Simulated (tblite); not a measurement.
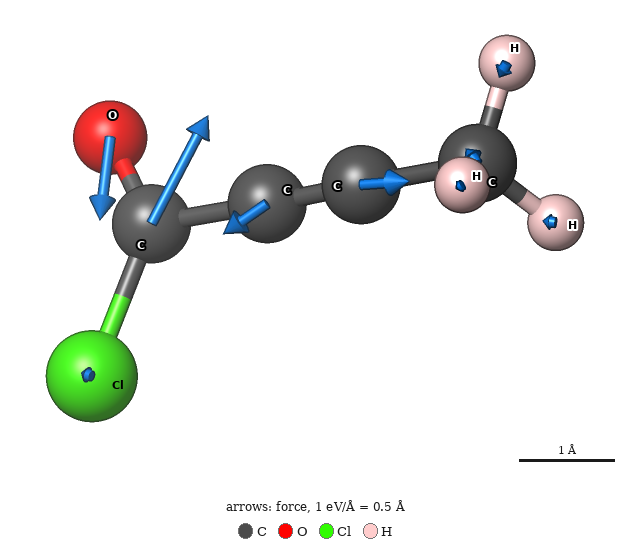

Starting geometry of C$_{4}$H$_{3}$ClO with the computed forces as blue arrows. A ball-and-stick model, seen at a tilt.

Level of theory: GFN2-xTB geometry optimisation, gas phase (tblite). 

> Is this structure relaxed? If not, where do the atoms go?

It isn't relaxed: the largest force vector, on a C atom, is 2.60 eV/Å. The final displacements follow the starting forces only in part (cosine between the two patterns 0.41). The atom that moves furthest after the best rigid fit is the O atom (0.13 Å). Largest moves by element: O 0.13 Å, Cl 0.12 Å, C 0.10 Å, H 0.06 Å. Some distances before and after: C–Cl 1.732 → 1.789 Å, C–C 1.452 → 1.411 Å, C–O 1.213 → 1.185 Å, C–C 1.461 → 1.435 Å. Among the angles between lasting bonds that change: C–C–O 119.0° → 129.8°, O–C–Cl 128.2° → 120.5°, C–C–Cl 112.7° → 109.6°. The energy falls by 15.8 kJ/mol in 30 geometry steps.

The GFN2-xTB geometry optimisation behind this (9 atoms in its input) took 0.12 s of wall time on one thread of Arm Neoverse V1, with a peak memory of 0.17 GiB. The host was shared, so the time is rough.
